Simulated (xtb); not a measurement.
**BH2SClO (SMILES OB(S)Cl) at GFN1-xTB**

Aim: the energy change on altering one bond length of BH2SClO at GFN1-xTB, from 2 runs. 

The results are computed with xtb 6.7.1.

19 further runs of the same task are left out: 19 set aside as unsound or not needed.

### 1 The structure to begin with

BH2SClO: 6 atoms, total charge 0, spin state singlet. SMILES: `OB(S)Cl`. The shape is that of a PBE0-D4/def2-TZVP optimisation. This is one conformer, not always the lowest.

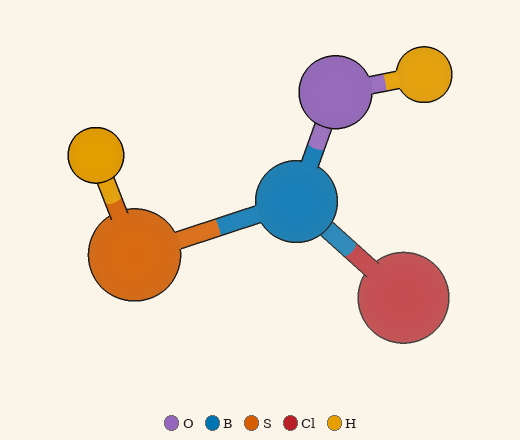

The structure, seen from a chosen angle (oxygen purple, boron blue, sulfur orange, chlorine red, hydrogen amber).

### 2 Energy and forces at GFN1-xTB

The input, coord:

```
$coord angs
     0.3017000     0.9080000    -0.6272000  O
    -0.2323000    -0.2184000    -0.1129000  B
     0.3330000    -0.8961000     1.4558000  S
    -1.5207000    -1.0840000    -0.9643000  Cl
    -0.0883000     1.1626000    -1.4687000  H
     1.2486000     0.0639000     1.6712000  H
$end
```

The run is started by

```bash
xtb coord --gfn 1 --grad --uhf 0 --json -P 1 > xtb.out
```

What it wrote:

```text
* xtb version 6.7.1
[...]
          :  # basis functions                  32          :
[...]
          :  # electrons                        24          :
[...]
          :  Hamiltonian                  GFN1-xTB          :
[...]
          :  net charge                          0          :
          :  unpaired electrons                  0          :
[...]
   *** convergence criteria satisfied after 10 iterations ***
[...]
         ::                     SUMMARY                     ::
         :::::::::::::::::::::::::::::::::::::::::::::::::::::
         :: total energy             -15.251262433547 Eh    ::
         :: gradient norm              0.028537190830 Eh/a0 ::
         :: HOMO-LUMO gap              5.740499052990 eV    ::
         ::.................................................::
         :: SCC energy               -15.325157948319 Eh    ::
         :: -> electrostatic           0.047268429778 Eh    ::
         :: repulsion energy           0.075837540132 Eh    ::
         :: dispersion energy         -0.001942025359 Eh    ::
         :: halogen bond corr.         0.000000000000 Eh    ::
         :: add. restraining           0.000000000000 Eh    ::
         :: total charge              -0.000000000000 e     ::
         :::::::::::::::::::::::::::::::::::::::::::::::::::::
[...]
        12        2.0000           -0.4278954             -11.6436 (HOMO)
        13                         -0.2169359              -5.9031 (LUMO)
[...]
     #   Z sym  total        # sym  WBO       # sym  WBO       # sym  WBO
 ---------------------------------------------------------------------------
     1   8      2.109 --     2      1.169     5      0.849
     2   5      3.333 --     3      1.175     1      1.169     4      0.980
     3  16      2.239 --     2      1.175     6      0.968
     4  17      1.091 --     2      0.980
     5   1      0.885 --     1      0.849
     6   1      0.987 --     3      0.968
 ---------------------------------------------------------------------------
[...]
          | TOTAL ENERGY              -15.251262433547 Eh   |
          | GRADIENT NORM               0.028537190830 Eh/α |
          | HOMO-LUMO GAP               5.740499052990 eV   |
           -------------------------------------------------
[...]
```

Standard error:

```text
normal termination of xtb
```

Wall time 0.022 s (1 thread of Arm Neoverse V1, shared host).

### 3 The distorted shape, same level

The input, .CHRG:

```
0
```

The input, .UHF:

```
0
```

The input, coord:

```
$coord
      0.249638490241      2.100086657367     -2.074598031398  o
     -0.759475260309     -0.028500849412     -1.102711885503  b
      0.629278799500     -1.693383580277      2.751063292230  s
     -3.194198399277     -1.664247782888     -2.711624708009  cl
     -0.487354698363      2.581210928697     -3.664802565270  h
      2.359512039208      0.120753499364      3.158110299475  h
$end
```

The run is started by

```bash
xtb --gfn1 --grad --json -- coord | tee coord.out
```

What it wrote:

```text
* xtb version 6.7.1
[...]
[WARNING] Please study the warnings concerning your input carefully
-1- prog_main_parseArguments: The use of '--gfn1' is discouraged, please use '--gfn 1' next time
########################################################################
[...]
          :  # basis functions                  32          :
[...]
          :  # electrons                        24          :
[...]
          :  Hamiltonian                  GFN1-xTB          :
[...]
          :  net charge                          0          :
          :  unpaired electrons                  0          :
[...]
   *** convergence criteria satisfied after 10 iterations ***
[...]
         ::                     SUMMARY                     ::
         :::::::::::::::::::::::::::::::::::::::::::::::::::::
         :: total energy             -15.186542363909 Eh    ::
         :: gradient norm              0.105646333711 Eh/a0 ::
         :: HOMO-LUMO gap              3.547108530046 eV    ::
         ::.................................................::
         :: SCC energy               -15.245894049150 Eh    ::
         :: -> electrostatic           0.047900197813 Eh    ::
         :: repulsion energy           0.061244238681 Eh    ::
         :: dispersion energy         -0.001892553439 Eh    ::
         :: halogen bond corr.         0.000000000000 Eh    ::
         :: add. restraining           0.000000000000 Eh    ::
         :: total charge              -0.000000000000 e     ::
         :::::::::::::::::::::::::::::::::::::::::::::::::::::
[...]
        12        2.0000           -0.3911800             -10.6445 (HOMO)
        13                         -0.2608262              -7.0974 (LUMO)
[...]
     #   Z sym  total        # sym  WBO       # sym  WBO       # sym  WBO
 ---------------------------------------------------------------------------
     1   8      2.145 --     2      1.231     5      0.836
     2   5      3.214 --     1      1.231     4      1.052     3      0.923
     3  16      2.043 --     6      0.989     2      0.923
     4  17      1.199 --     2      1.052
     5   1      0.883 --     1      0.836
     6   1      0.991 --     3      0.989
 ---------------------------------------------------------------------------
[...]
          | TOTAL ENERGY              -15.186542363909 Eh   |
          | GRADIENT NORM               0.105646333711 Eh/α |
          | HOMO-LUMO GAP               3.547108530046 eV   |
           -------------------------------------------------
[...]
```

Standard error:

```text
normal termination of xtb
```

It took 0.021 s on 1 thread of Arm Neoverse V1, shared host.

### 4 Results

At GFN1-xTB:

| quantity | value |
| --- | --- |
| first shape: total energy | -15.25126 Eh |
| first shape: dipole moment | 2.31 D |
| first shape: HOMO energy | -11.64 eV |
| first shape: LUMO energy | -5.90 eV |
| first shape: HOMO–LUMO gap | 5.74 eV |
| first shape: dispersion energy | -5.10 kJ/mol |
| first shape: largest force on an atom | 0.998 eV/Å |
| distorted shape: total energy | -15.18654 Eh |
| distorted shape: dipole moment | 2.98 D |
| distorted shape: HOMO energy | -10.64 eV |
| distorted shape: LUMO energy | -7.10 eV |
| distorted shape: HOMO–LUMO gap | 3.55 eV |
| distorted shape: dispersion energy | -4.97 kJ/mol |
| distorted shape: largest force on an atom | 4.120 eV/Å |
| energy change with the B2–S3 bond stretched from 1.800 to 2.340 Å | 1.761 eV |

What this shows: With the B2–S3 bond stretched from 1.800 to 2.340 Å the energy rises by 1.76 eV (41 kcal/mol). The first shape isn't relaxed at this level, so the change isn't measured from a minimum. The largest force (first shape) is 1.00 eV/Å: the shape isn't a stationary point for this species at this level.
